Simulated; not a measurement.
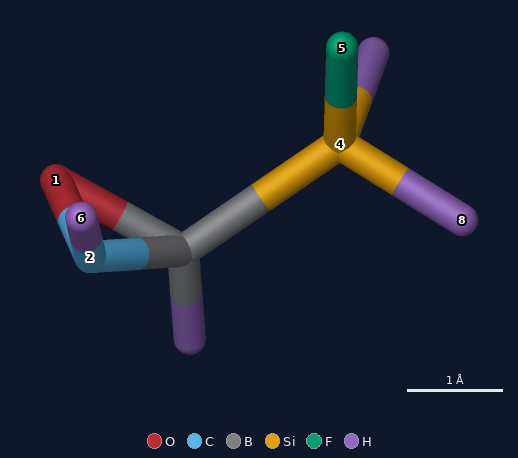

Figure 1. The input geometry (stick view, seen at a tilt; atoms are numbered from 1 in the order of the input).

# CH4BFOSi (charge −1): single-point calculation

System: CH4BFOSi, charge −1, multiplicity 2.
Method: wB97M-V/def2-SVP, UKS.

The geometry was optimised with r2SCAN/def2-SVP.

## Input
```yaml
crystal:
  periodic: [false, false, false]
  atoms:
    - symbol: O
      position_ang: [-0.498665, 0.655743, 1.711090]
    - symbol: C
      position_ang: [0.071753, 1.613817, 0.915613]
    - symbol: B
      position_ang: [0.572994, 0.156242, 0.729782]
    - symbol: Si
      position_ang: [-0.093091, -0.913435, -0.824272]
    - symbol: F
      position_ang: [-1.375731, -0.221120, -1.630779]
    - symbol: H
      position_ang: [-0.605217, 2.338255, 0.419486]
    - symbol: H
      position_ang: [1.667342, -0.209123, 1.178230]
    - symbol: H
      position_ang: [0.944307, -1.131164, -1.917443]
    - symbol: H
      position_ang: [-0.595292, -2.335416, -0.599006]
basis:
  gaussian: {orbitals: def2-SVP}
total_charge: -1
magnetization: {spin_polarized: true, initial_magnetization: 1}
hamiltonian: {xc: {name: wB97M-V}}
```

Hardware: 1 thread of Arm Neoverse V2, 24 GiB of memory available, shared host.

Command:
```bash
dft run run.yaml --threads 1 --pin off --max-ram 3480MiB --events-out events.jsonl --progress --plain --runs-dir runs
```

## Output
```
Functional definition: wB97M-V
  name "wB97M-V"
  parameter omega = 0.3/bohr
  parameter cx = 0.15
  parameter cx01 = 1.007
  parameter cx10 = 0.259
  parameter css00 = 0.443
  parameter css04 = -1.437
  parameter css10 = -4.535
  parameter css20 = -3.390
  parameter css43 = 4.278
  parameter cos00 = 1.000
  parameter cos10 = 1.358
  parameter cos20 = 2.924
  parameter cos21 = -8.812
  parameter cos60 = -1.390
  parameter cos61 = 9.142
  parameter b = 6.0
  parameter c = 0.01
  gx(w, u) = 1 - cx + cx01*u + cx10*w
  gss(w, u) = css00 + css04*u^4 + css10*w + css20*w^2 + css43*w^4*u^3
  gos(w, u) = cos00 + cos10*w + (cos20 + cos21*u)*w^2 + (cos60 + cos61*u)*w^6
  exchange = spin_sum(e_x_unif_sr(omega)*gx(b97_w, b97_u_x)) + cx*exact_x_sr(omega) + exact_x_lr(omega)
  correlation = spin_sum(e_c_pw_mod_same_spin*gss(b97_w, b97_u_same))
      + integral(e_c_pw_mod_opposite_spin*gos(b97_w_opposite, b97_u_opposite)) + vv10(b, c)
921 factors; integrals over basis functions are off by at most 1.2e-3 eV
272 factors; integrals over basis functions are off by at most 8.2e-6 eV
mean field evaluation 1: about -14408.7834 eV, gradient 1.3e1 eV
mean field evaluation 2: about -14409.6988 eV, gradient 7.6e0 eV
mean field evaluation 4: about -14409.9612 eV, gradient 1.1e0 eV
mean field evaluation 8: about -14410.0545 eV, gradient 7.1e-2 eV
mean field evaluation 16: about -14410.0547 eV, gradient 1.1e-3 eV
mean field -14410.05470694 eV, -529.5597429941 hartree, gradient 5.4e-5 eV, S^2 0.752827; 0 other end points of the search recorded, 0 dependent functions left out
reference -14410.05474719 eV, -529.5597444731 hartree; 24, 23 occupied and 70, 71 virtual orbitals, 921 factors
Total energy: -14410.05474719 eV, -529.5597444731 hartree
```

## Summary

| quantity | value |
| --- | --- |
| outcome | converged |
| total energy | −529.559744 hartree |
| basis functions | 94 |
| ⟨S²⟩ | 0.753 |
| SCF solution under orbital rotations | stable |
| wall time | 21 s |
| peak memory | 0.42 GiB |
